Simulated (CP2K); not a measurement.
# SnH3Se (SMILES [SeH][SnH2]): GFN2-xTB

What is the vertical electron affinity of SnH3Se at GFN2-xTB? 

The results are computed with CP2K 2026.2.

5 further runs of the same task are left out: 2 that didn't finish, 3 set aside as unsound or not needed.

## Step 1: Starting point

SnH3Se has 5 atoms, charge 0, and is taken as a doublet. As SMILES, `[SeH][SnH2]`. Geometry: relaxed at PBE0-D4/def2-TZVP. This is one conformer, not always the lowest.

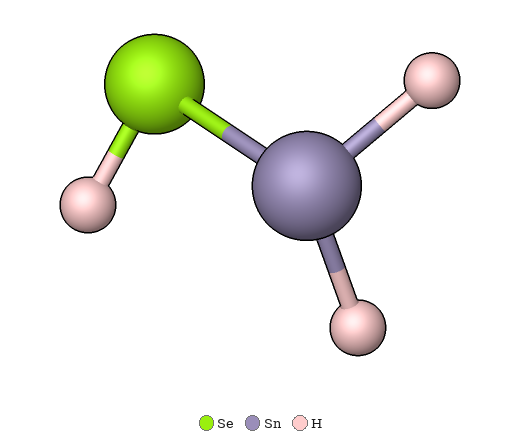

The structure, seen from a chosen angle (selenium green, tin purple, hydrogen pink).

## Step 2: Energy and gradient at GFN2-xTB

File calc.inp:

```
&GLOBAL
  PROJECT_NAME calc
  RUN_TYPE ENERGY_FORCE
  PRINT_LEVEL MEDIUM
&END GLOBAL

&FORCE_EVAL
  METHOD QUICKSTEP
  &DFT
    MULTIPLICITY 2
    UNRESTRICTED_KOHN_SHAM T
    ! Quickstep
    &QS
      METHOD XTB
      EPS_DEFAULT 1.0E-10
      &XTB
        GFN_TYPE TBLITE
        &TBLITE
          METHOD GFN2
        &END TBLITE
        CHECK_ATOMIC_CHARGES F
      &END XTB
    &END QS
    ! isolated system
    &POISSON
      PERIODIC NONE
      POISSON_SOLVER ANALYTIC
    &END POISSON
    ! self-consistent field
    &SCF
      SCF_GUESS ATOMIC
      EPS_SCF 1.0E-07
      MAX_SCF 150
      ADDED_MOS 2
      &DIAGONALIZATION
        ALGORITHM STANDARD
      &END DIAGONALIZATION
      &MIXING
        METHOD DIRECT_P_MIXING
        ALPHA 0.4
      &END MIXING
    &END SCF
    &PRINT
      &MOMENTS
        PERIODIC F
        REFERENCE COM
        MAX_MOMENT 1
      &END MOMENTS
      &MO ON
        ENERGIES T
        OCCUPATION_NUMBERS T
        NDIGITS 6
        &EACH
          QS_SCF 0
        &END EACH
        ADD_LAST NUMERIC
      &END MO
      &HIRSHFELD OFF
      &END HIRSHFELD
    &END PRINT
  &END DFT
  &SUBSYS
    &CELL
      ABC 12.7 14.1 11.9
      PERIODIC NONE
    &END CELL
    &COORD
      Se     1.009200    -0.943500     1.084400
      Sn     0.052500     0.454000    -0.809900
      H      0.054300    -2.031300     0.835000
      H     -1.669100     0.397200    -0.687400
      H      0.603000     2.050000    -0.463300
    &END COORD
    &TOPOLOGY
      &CENTER_COORDINATES
      &END CENTER_COORDINATES
    &END TOPOLOGY
  &END SUBSYS
  &PRINT
    &FORCES ON
    &END FORCES
  &END PRINT
&END FORCE_EVAL
```

Run with:

```bash
OMP_NUM_THREADS=1 cp2k.psmp -i calc.inp -o calc.out
```

Log:

```text
CP2K| version string:                                       CP2K version 2026.2
 CP2K| Input file name                                                  calc.inp

 GLOBAL| Basis set file name                                           BASIS_SET
 GLOBAL| Potential file name                                           POTENTIAL
 GLOBAL| Coordinate file name                                      __STD_INPUT__
 GLOBAL| Method name                                                        CP2K
 GLOBAL| Project name                                                       calc
 GLOBAL| Run type                                                   ENERGY_FORCE
 GLOBAL| FFT library                                                       FFTW3
 GLOBAL| Diagonalization library                                       ScaLAPACK
 GLOBAL| Global print level                                               MEDIUM
 GLOBAL| Total number of message passing processes                             1
 GLOBAL| Number of threads for this process                                    1
 GLOBAL| CPU model name                                                  UNKNOWN

 CELL| Volume [angstrom^3]:                                          2130.933000
 CELL| Vector a [angstrom]:      12.700     0.000     0.000   |a| =    12.700000
 CELL| Vector b [angstrom]:       0.000    14.100     0.000   |b| =    14.100000
 CELL| Vector c [angstrom]:       0.000     0.000    11.900   |c| =    11.900000
 CELL| Angle (b,c), alpha [degree]:                                    90.000000
 CELL| Angle (a,c), beta  [degree]:                                    90.000000
 CELL| Angle (a,b), gamma [degree]:                                    90.000000
 CELL| Numerically orthorhombic:                                             YES
 CELL| Periodicity                                                          NONE

 GENERATE|  Preliminary Number of Bonds generated:                             0
 GENERATE|  Achieved consistency in connectivity generation.

                  #####   #####        #     #   #     #       #
                 #     # #     #      #    ##### #     #   # #####  ####
                 #     # #           #       #   ###   #       #   #    #
                 #     #  #####     #        #   #  #  #   #   #   ######
                 #   # #       #   #         #   #   # #   #   #   #
                 #    #  #     #  #          #   #  #  # # #   #    #   #
                  #### #  #####  #           #   ###   ##  #   #     ###

                                   GFN2-xTB
                                 Version 0.0

 xTB| Parameter file                                             xTB1_parameters
 xTB| Basis expansion STO-NG                                                   6
 xTB| Basis expansion STO-NG for Hydrogen                                      4
 xTB| Repulsive pair potential accuracy                               0.1000E-09
 xTB| Repulsive enhancement factor                                      0.000000
 xTB| Halogen interaction potential                                            T
 xTB| Halogen interaction potential cutoff radius                         20.000
 xTB| Nonbonded interactions                                                   F
 xTB| vdW potential type:                                              DFTD3(BJ)
 xTB| D3 Dispersion: Parameter                                         dftd3.dat
 xTB| Huckel constants ks kp kd                        1.850     2.250     2.000
 xTB| Huckel constants ksp k2sh                                  2.080     2.850
 xTB| Mataga-Nishimoto exponent                                            2.000
 xTB| Repulsion potential exponent                                         1.500
 xTB| Coordination number scaling kcn(s) kcn(p) kc     0.006    -0.003    -0.005
 xTB| Electronegativity scaling                                           -0.007
 xTB| Halogen potential scaling kxr kx2                          1.300     0.440
 xTB| SCC mixer:                                                       AUTO
 xTB| tblite accuracy:                                                 1.000E+00
 xTB| tblite SCC mixer damping:                                            0.400
 xTB| tblite SCC mixer iterations:                                           250
 xTB| tblite SCC mixer memory:                                               250
 xTB| tblite SCC mixer solver:                                         GVD
 xTB| tblite SCC mixer omega0:                                         1.000E-02
 xTB| tblite SCC mixer min weight:                                     1.000E+00
 xTB| tblite SCC mixer max weight:                                     1.000E+05
 xTB| tblite SCC mixer weight factor:                                  1.000E-02

 ATOMIC KIND INFORMATION

  1. Atomic kind: Se                                    Number of atoms:       1

     Orbital Basis Set                                                 Se_STO-4G

       Number of orbital shell sets:                                           3
       Number of orbital shells:                                               3
       Number of primitive Cartesian functions:                               11
       Number of Cartesian basis functions:                                   10
       Number of spherical basis functions:                                    9
       Norm type:                                                              3

     AE Potential information for                                       Selenium
       Gaussian exponent of the core charge distribution:               1.486326
       Electronic configuration (s p d ...):                       2   4   0   0

[... 109 lines left out ...]
  Step     Update method      Time    Convergence         Total energy    Change
[... 22 lines left out ...]
  *** SCF run converged in    20 steps ***

  Core Hamiltonian energy:                                     -6.81297973760557
  Repulsive potential energy:                                   0.01178819354401
  Electrostatic energy:                                         0.00377403513164
  Self-consistent dispersion energy:                           -0.00259506750561
  Non-self consistent dispersion energy:                        0.00000032910908
  Correction for halogen bonding:                               0.00000000000000
  Electronic entropic energy:                                  -0.00001617853971
  Fermi energy:                                                -0.36759633622183

  Total energy:                                                -6.80359441841325
  Total energy (extrapolated to T->0):                         -6.80358632914339

 MULLIKEN POPULATION ANALYSIS

 # Atom  Element  Kind  Atomic population (alpha,beta)   Net charge  Spin moment
      1   Se         1           3.303685     2.935435    -0.239120     0.368250
      2   Sn         2           2.065536     1.759543     0.174921     0.305993
      3   H          3           0.418402     0.437945     0.143653    -0.019543
      4   H          3           0.612127     0.424363    -0.036490     0.187764
      5   H          3           0.599162     0.443803    -0.042964     0.155359
 # Total charge and spin         6.998912     6.001088    -0.000000

 TB_DIPOLE| Dipole type                                             non-periodic
 TB_DIPOLE| Ref. Point [Bohr]      13.42268096      13.11483698      10.88246277
 TB_DIPOLE| Moment [a.u.]          -0.35779774      -0.16884485      -0.44603522
 TB_DIPOLE| Moment [Debye]         -0.90943105      -0.42916077      -1.13370834
 TB_DIPOLE| Derivative [a.u.]       0.00000000       0.00000000       0.00000000

 MO| ALPHA EIGENVALUES AND OCCUPATION NUMBERS
 MO|
 MO|  Index      Eigenvalue [a.u.]        Eigenvalue [eV]             Occupation
 MO|      1              -0.798093             -21.717218               1.000000
 MO|      2              -0.752163             -20.467390               1.000000
 MO|      3              -0.486858             -13.248085               1.000000
[... 17 lines of this table left out ...]
 MO|     21               0.926626              25.214783               0.000000
 MO| Sum:                                                               6.998912
 MO| E(Fermi):           -0.367596 a.u.        -10.002805 eV

 MO| BETA EIGENVALUES AND OCCUPATION NUMBERS
 MO|
 MO|  Index      Eigenvalue [a.u.]        Eigenvalue [eV]             Occupation
 MO|      1              -0.791086             -21.526551               1.000000
 MO|      2              -0.742447             -20.202999               1.000000
 MO|      3              -0.481555             -13.103771               1.000000
[... 4 lines of this table left out ...]
 MO|      8              -0.211951              -5.767493               0.000000
 MO| Sum:                                                               6.001088
 MO| E(Fermi):           -0.367596 a.u.        -10.002805 eV

 ENERGY| Total FORCE_EVAL ( QS ) energy [hartree]             -6.803594418413248

 FORCES| Atomic forces [hartree/bohr]
 FORCES|   Atom     x               y               z               |f|
 FORCES|      1 -6.13619564E-03 -5.24258057E-03  2.49156613E-03   8.44662357E-03
 FORCES|      2  1.43408711E-02 -1.33691364E-02 -1.68505833E-02   2.58522059E-02
 FORCES|      3  5.25901843E-03  4.95481699E-03  1.69774402E-03   7.42225175E-03
 FORCES|      4 -1.27390264E-02  3.27422339E-03  6.22406779E-03   1.45513694E-02
 FORCES|      5 -7.24667461E-04  1.03826766E-02  6.43720540E-03   1.22377584E-02
 FORCES| Sum    -1.18178037E-17 -6.93889390E-18 -3.46944695E-18
 FORCES| Total atomic force                                       1.41366826E-17

 MEMORY| Estimated peak process memory [MiB]                                 139

 -------------------------------------------------------------------------------
 ----                             MULTIGRID INFO                            ----
 -------------------------------------------------------------------------------
 total grid count     :           650              cutoff [a.u.]            1.00

 -------------------------------------------------------------------------------
 -                                                                             -
 -                                T I M I N G                                  -
 -                                                                             -
 -------------------------------------------------------------------------------
 SUBROUTINE                       CALLS  ASD         SELF TIME        TOTAL TIME
                                MAXIMUM       AVERAGE  MAXIMUM  AVERAGE  MAXIMUM
 CP2K                                 1  1.0    0.004    0.004    0.082    0.082
 qs_forces                            1  2.0    0.000    0.000    0.073    0.073
 qs_energies                          1  3.0    0.000    0.000    0.071    0.071
 scf_env_do_scf                       1  4.0    0.000    0.000    0.065    0.065
 scf_env_do_scf_inner_loop           20  5.0    0.005    0.005    0.065    0.065
 qs_scf_new_mos                      20  6.0    0.000    0.000    0.048    0.048
 cp_dbcsr_plus_fm_fm_t               44  7.9    0.000    0.000    0.031    0.031
 calculate_dm_sparse                 42  7.0    0.000    0.000    0.030    0.030
 dbcsr_multiply_generic              44  8.9    0.001    0.001    0.023    0.023
 make_m2s                            88  9.9    0.001    0.001    0.012    0.012
 copy_dbcsr_to_fm                    80  7.5    0.001    0.001    0.010    0.010
 qs_diis_b_step                      19  7.0    0.000    0.000    0.009    0.009
 dbcsr_complete_redistribute        167  9.2    0.004    0.004    0.008    0.008
 rebuild_ks_matrix                   21  6.9    0.000    0.000    0.008    0.008
 build_tblite_ks_matrix              21  7.9    0.006    0.006    0.008    0.008
 -------------------------------------------------------------------------------

 -------------------------------------------------------------------------------
```

It took 0.44 s on 1 thread of Arm Neoverse N1, shared host; peak memory 0.14 GiB.

[end of part 1 of 2]
